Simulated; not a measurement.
Atomic calculation, with input and output: Cd

- system: the neutral cadmium atom in the configuration [Kr] 4d10 5s1 5p1 (high spin).
- method: scalar-relativistic Kohn-Sham, PBE, spin-polarised, spherical densities, point nucleus (the in-house radial solver)

## Input file
```
Z 48
configuration [Kr] 4d10 5s1 5p1
relativity scalar-relativistic
functional pbe,pbe
spin polarised
nucleus point
c 137.035999084
```

Energies in input and log are in hartree, lengths in bohr.

Hardware: 1 CPU thread, shared host.

## Output
```
1s      1   1.0000        -974.86851043
2s      1   1.0000        -144.78272648
2p      1   3.0000        -129.91611795
3s      1   1.0000         -27.03622755
3p      1   3.0000         -22.15961845
3d      1   5.0000         -14.52893074
4s      1   1.0000          -3.95756846
4p      1   3.0000          -2.52682452
4d      1   5.0000          -0.49922957
5s      1   1.0000          -0.27090237
5p      1   1.0000          -0.08977712
1s      2   1.0000        -974.86731472
2s      2   1.0000        -144.78271512
2p      2   3.0000        -129.91579548
3s      2   1.0000         -27.03536237
3p      2   3.0000         -22.15872869
3d      2   5.0000         -14.52830929
4s      2   1.0000          -3.95646477
4p      2   3.0000          -2.52482938
4d      2   5.0000          -0.48836080
5s      2   0.0000          -0.22175441
5p      2   0.0000          -0.03704866
Etot -5594.505181632904
Ekin 5821.58711312438
Encl -13523.854770524842
Eh 2262.0222632443847
Exc -154.2597874768275
err 3.942960445335989e-09
it 14
```

## Slater integrals of the outer shells (hartree)

| integral | value |
| --- | --- |
| F0(5p,5p) | 0.2264 |
| F2(5p,5p) | 0.1159 |
| F0(5p,5s) | 0.2617 |
| G1(5p,5s) | 0.1557 |
| F0(5p,4d) | 0.2948 |
| F2(5p,4d) | 0.0660 |
| G1(5p,4d) | 0.0267 |
| G3(5p,4d) | 0.0209 |

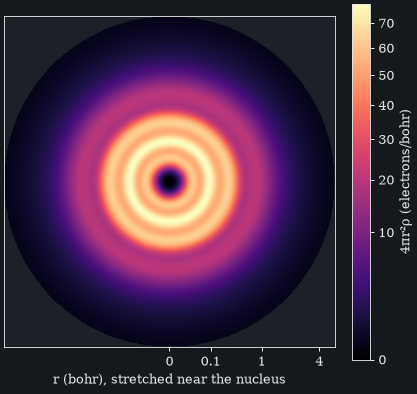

Fig. 1: The radial density 4πr²ρ as a disc about the nucleus, with the radius drawn as r to the power 0.35. There are 4 maxima, at r = 0.0214, 0.0940, 0.279 and 0.842 bohr, parted by minima at 0.0419, 0.183 and 0.621 bohr, inside which lie 2.0, 11.2 and 29.0 electrons. The configuration has 5 principal shells, so not every shell has a maximum of its own.

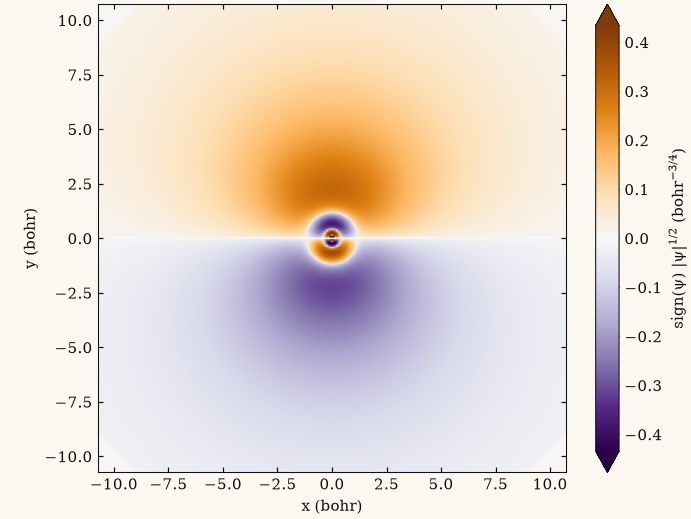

Fig. 2: One occupied orbital of up spin is shown. In the xy plane through the nucleus, the colour gives the signed square root of ψ. The radial function comes from the spherical calculation and is multiplied by a real spherical harmonic; the overall sign is chosen so that the largest lobe of P(r) is positive; at the scalar-relativistic level it is the large component. It is 5p(y) of up spin. It has the nodal plane xz and 3 radial nodes, at r = 0.135, 0.419 and 1.19 bohr; only the outer 2 can be made out at this scale. The outermost maximum of P² lies at 3.10 bohr, ⟨r⟩ = 4.02 bohr, 90 % of the charge lies within 6.29 bohr, and the eigenvalue is −2.44 eV, with 1 electron in the shell for this spin.

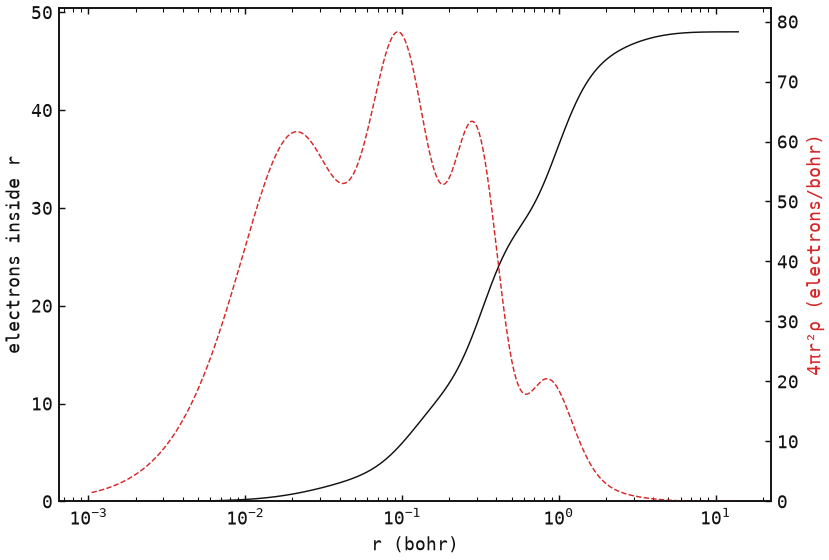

Fig. 3: The number of electrons inside radius r (solid) and the radial density 4πr²ρ (dashed). The count levels off at 48 electrons. Half of them lie within 0.413 bohr, 90 % within 1.57 bohr and 99 % within 4.25 bohr. The radial density has minima at 0.0419, 0.183 and 0.621 bohr, where the count stands at 2.0, 11.2 and 29.0; these part the shells that the density resolves.

## Key numbers

- outcome: converged
- total energy: −5594.5052 hartree
- kinetic energy: 5821.5871 hartree
- electron–nucleus energy: −13523.8548 hartree
- Hartree energy: 2262.0223 hartree
- exchange–correlation energy: −154.259787 hartree
- radius at density 0.001 e/bohr³: 4.62 bohr
- SCF iterations: 14

Time and hardware: the run behind this took 0.31 s (wall time) on one thread (processor not recorded).
